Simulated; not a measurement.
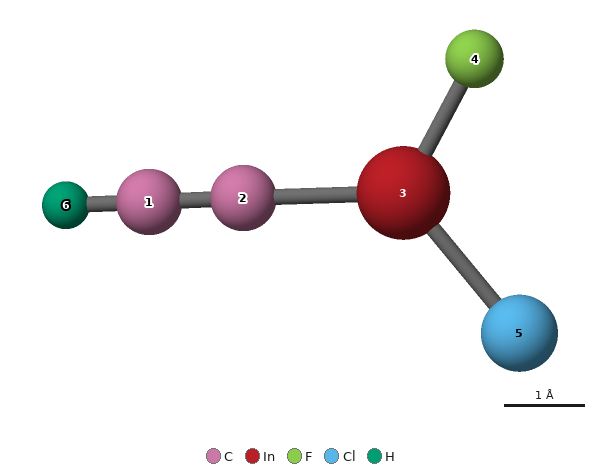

The structure as given in the input (ball-and-stick view, seen at a tilt; atoms are numbered from 1 in the order of the input). Sticks mark near contacts. Bond lengths as drawn: Cl–In 2.29 Å, C–C 1.21 Å, C–H 1.07 Å, C–In 2.05 Å and F–In 1.93 Å.

C$_{2}$HClFIn: geometry relaxation

C$_{2}$HClFIn, SMILES C#[C][In]([F])[Cl], computed with PBE0/def2-SVP, RKS, core potentials def2-SVP.

The geometry comes from this level: PBE0-D4/def2-TZVP. Figures and captions count atoms from 1; the log counts them from 0 in places.

Input file
```yaml
crystal:
  periodic: [false, false, false]
  atoms:
    - {symbol: C, position_ang: [1.088300, 0.340300, 1.700800]}
    - {symbol: C, position_ang: [0.438900, 0.120100, 0.708700]}
    - {symbol: In, position_ang: [-0.655800, -0.235700, -0.984700]}
    - {symbol: F, position_ang: [-1.773600, -1.806600, -1.123700]}
    - {symbol: Cl, position_ang: [-0.759200, 1.049500, -2.880900]}
    - {symbol: H, position_ang: [1.661500, 0.532400, 2.579900]}
basis:
  gaussian: {orbitals: def2-SVP}
relax: {}
hamiltonian: {xc: {name: PBE0}}
```

Run on 1 thread of Arm Neoverse V2, 112 GiB of memory available, shared host.

Command:
```bash
dft run molecule.yaml --threads 1 --pin off --max-ram 3480MiB --events-out events.jsonl --progress --plain --runs-dir runs
```

Log
```
The last accepted step is kept in runs//last_step.txt (removed where the run ends without a failure and the disk answers)
Functional definition: PBE0
  name "PBE0"
  parameter a = 0.25
  parameter kappa = 0.804
  parameter beta = 0.06672455060314922
  exchange = (1 - a)*pbe_x(kappa = kappa, mu = beta*pi^2/3) + a*exact_x
  correlation = pbe_c(beta = beta)
1057 factors; integrals over basis functions are off by at most 1.9e-4 eV
mean field evaluation 1: about -22479.9177 eV, gradient 5.3e1 eV
mean field evaluation 2: about -22469.4424 eV, gradient 9.3e1 eV
mean field evaluation 4: about -22486.3308 eV, gradient 4.9e0 eV
mean field evaluation 8: about -22486.4245 eV, gradient 5.3e-1 eV
mean field evaluation 16: about -22486.4252 eV, gradient 6.5e-6 eV
mean field -22486.42520446 eV, -826.3608844176 hartree, gradient 6.8e-6 eV, S^2 0.000000; 0 other end points of the search recorded, 0 dependent functions left out
the calculation of the forces begins
reference -22486.42524079 eV, -826.3608857524 hartree; 30, 30 occupied and 61, 61 virtual orbitals, 1057 factors
relax step   1: F+E_penalty+E_count = -22486.42520446 eV  Δ(F+E_penalty+E_count) = +0.000e0 eV  max|allowed force component| = 7.918e-1 eV/Å  Δτ_max = 0.0000 Å  (29 SCF iters, accepted)
these checks for a lower state are left out or cut short: starts, cluster_reference, orbital_swaps, neighbouring_geometries, increment
1057 factors; integrals over basis functions are off by at most 2.0e-4 eV
mean field -22486.44494340 eV, -826.3616098102 hartree, gradient 1.7e-5 eV, S^2 0.000000; 0 other end points of the search recorded, 0 dependent functions left out
the calculation of the forces begins
reference -22486.44497968 eV, -826.3616111435 hartree; 30, 30 occupied and 61, 61 virtual orbitals, 1057 factors
relax step   2: F+E_penalty+E_count = -22486.44494340 eV  Δ(F+E_penalty+E_count) = -1.974e-2 eV  max|allowed force component| = 1.120e-1 eV/Å  Δτ_max = 0.0323 Å  (31 SCF iters, accepted)
these checks for a lower state are left out or cut short: starts, cluster_reference, orbital_swaps, neighbouring_geometries, increment
1057 factors; integrals over basis functions are off by at most 2.0e-4 eV
mean field -22486.44547724 eV, -826.3616294283 hartree, gradient 1.1e-5 eV, S^2 0.000000; 0 other end points of the search recorded, 0 dependent functions left out
the calculation of the forces begins
reference -22486.44551352 eV, -826.3616307618 hartree; 30, 30 occupied and 61, 61 virtual orbitals, 1057 factors
relax step   3: F+E_penalty+E_count = -22486.44547724 eV  Δ(F+E_penalty+E_count) = -5.338e-4 eV  max|allowed force component| = 1.176e-2 eV/Å  Δτ_max = 0.0116 Å  (27 SCF iters, accepted)
these checks for a lower state are left out or cut short: starts, cluster_reference, orbital_swaps, neighbouring_geometries, increment
1057 factors; integrals over basis functions are off by at most 2.0e-4 eV
mean field evaluation 32: about -22486.4455 eV, gradient 1.7e-1 eV
mean field -22486.44550962 eV, -826.3616306182 hartree, gradient 1.5e-5 eV, S^2 0.000000; 0 other end points of the search recorded, 0 dependent functions left out
the calculation of the forces begins
reference -22486.44554590 eV, -826.3616319516 hartree; 30, 30 occupied and 61, 61 virtual orbitals, 1057 factors
relax step   4: F+E_penalty+E_count = -22486.44550962 eV  Δ(F+E_penalty+E_count) = -3.238e-5 eV  max|allowed force component| = 5.282e-3 eV/Å  Δτ_max = 0.0044 Å  (24 SCF iters, accepted)
```

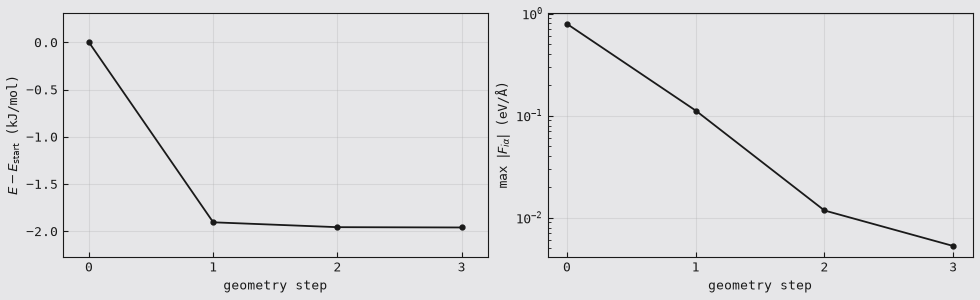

Progress of the relaxation, step by step (the first geometry is step 0 here and step 1 in the log).

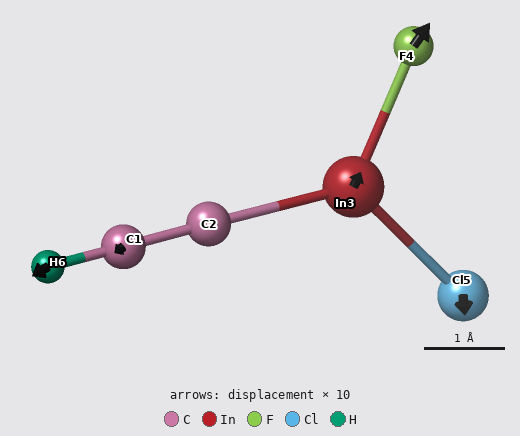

The starting structure with the displacements as black arrows, magnified 10 times (ball-and-stick view, seen at a tilt). The two geometries are laid on each other by the best rigid fit. Over 3 geometry steps the energy falls by 1.96 kJ/mol. The largest force component goes from 0.79 to 0.0053 eV/Å. F4 moves most after the best rigid fit: 0.036 Å. By element the largest moves are F 0.036 Å, Cl 0.027 Å, H 0.024 Å, In 0.021 Å, C 0.014 Å. Distances before and after: In3–Cl5 2.293 → 2.322 Å, C2–In3 2.048 → 2.062 Å, In3–F4 1.933 → 1.947 Å, C1–C2 1.206 → 1.217 Å. (Atoms are counted from 1 in the order of the input.)

```
1057 factors; integrals over basis functions are off by at most 2.0e-4 eV
mean field -22486.44550962 eV, -826.3616306182 hartree, gradient 1.5e-5 eV, S^2 0.000000; 1 other end points of the search recorded, 0 dependent functions left out
the calculation of the forces begins
reference -22486.44554590 eV, -826.3616319516 hartree; 30, 30 occupied and 61, 61 virtual orbitals, 1057 factors
Total energy: -22486.44554590 eV, -826.3616319516 hartree
Atom 0 at     1.097236     0.347191     1.709426 Å, force    -0.001466    -0.004427     0.003702 eV/Å
Atom 1 at     0.441142     0.123232     0.708957 Å, force     0.001556     0.002145    -0.000211 eV/Å
Atom 2 at    -0.668578    -0.252618    -0.987586 Å, force    -0.002075    -0.005282     0.002901 eV/Å
Atom 3 at    -1.796374    -1.832684    -1.134353 Å, force     0.001335     0.002804    -0.001052 eV/Å
Atom 4 at    -0.749818     1.072346    -2.892474 Å, force     0.000300     0.001769    -0.001733 eV/Å
Atom 5 at     1.676491     0.542533     2.596130 Å, force     0.000350     0.002991    -0.003607 eV/Å
Dipole moment:     0.395171     0.222201     0.487785 e Å
```

Trajectory as extended XYZ (Å, eV, eV/Å), 4 frames, from step=1 to step=4
```
6
Properties=species:S:1:pos:R:3:forces:R:3 step=1 energy=-22486.42520
C     1.0883    0.3403    1.7008    0.4284   0.1423   0.6596
C     0.4389    0.1201    0.7087   -0.4967  -0.1441  -0.7918
In   -0.6558   -0.2357   -0.9847    0.0779  -0.0357   0.2013
F    -1.7736   -1.8066   -1.1237   -0.2191  -0.3076  -0.0278
Cl   -0.7592    1.0495   -2.8809   -0.0067   0.2736  -0.3736
H     1.6615    0.5324    2.5799    0.2163   0.0715   0.3323
6
Properties=species:S:1:pos:R:3:forces:R:3 step=2 energy=-22486.44494
C     1.0976    0.3447    1.7135   -0.0773  -0.0300  -0.1120
C     0.4417    0.1217    0.7121    0.0283   0.0268   0.0198
In   -0.6651   -0.2463   -0.9890   -0.0104   0.0206  -0.0475
F    -1.7912   -1.8285   -1.1296    0.0016   0.0057  -0.0043
Cl   -0.7582    1.0699   -2.9058    0.0111  -0.0399   0.0744
H     1.6752    0.5385    2.5989    0.0467   0.0168   0.0697
6
Properties=species:S:1:pos:R:3:forces:R:3 step=3 energy=-22486.44548
C     1.0972    0.3465    1.7102   -0.0100  -0.0078  -0.0085
C     0.4413    0.1232    0.7093    0.0080   0.0087   0.0038
In   -0.6674   -0.2502   -0.9884   -0.0071  -0.0118   0.0015
F    -1.7945   -1.8313   -1.1326    0.0025   0.0052  -0.0020
Cl   -0.7524    1.0710   -2.8958    0.0024   0.0015   0.0029
H     1.6759    0.5408    2.5973    0.0042   0.0042   0.0023
6
Properties=species:S:1:pos:R:3:forces:R:3 step=4 energy=-22486.44551
C     1.0972    0.3472    1.7094   -0.0015  -0.0044   0.0037
C     0.4411    0.1232    0.7090    0.0016   0.0021  -0.0002
In   -0.6686   -0.2526   -0.9876   -0.0021  -0.0053   0.0029
F    -1.7964   -1.8327   -1.1344    0.0013   0.0028  -0.0011
Cl   -0.7498    1.0723   -2.8925    0.0003   0.0018  -0.0017
H     1.6765    0.5425    2.5961    0.0003   0.0030  -0.0036
```

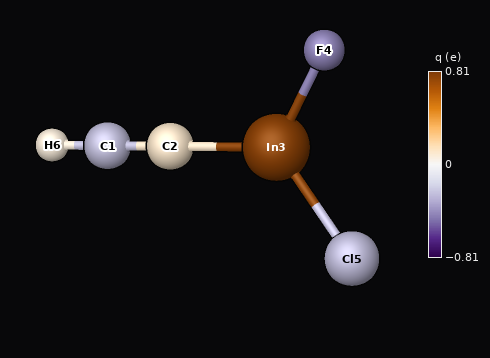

Mulliken charges, as the colour of each atom (ball-and-stick view, seen at a tilt; atoms are numbered from 1 in the order of the input). By element: C −0.25 to +0.10, In +0.77, F −0.43, Cl −0.25 and H +0.06 e.

Key numbers

- outcome: converged
- total energy: −826.361632 hartree
- basis functions: 91
- largest force: 0.006 eV/Å
- SCF solution under orbital rotations: stable
- dipole moment: 3.20 D
- wall time: 25 s
- peak memory: 0.2 GiB
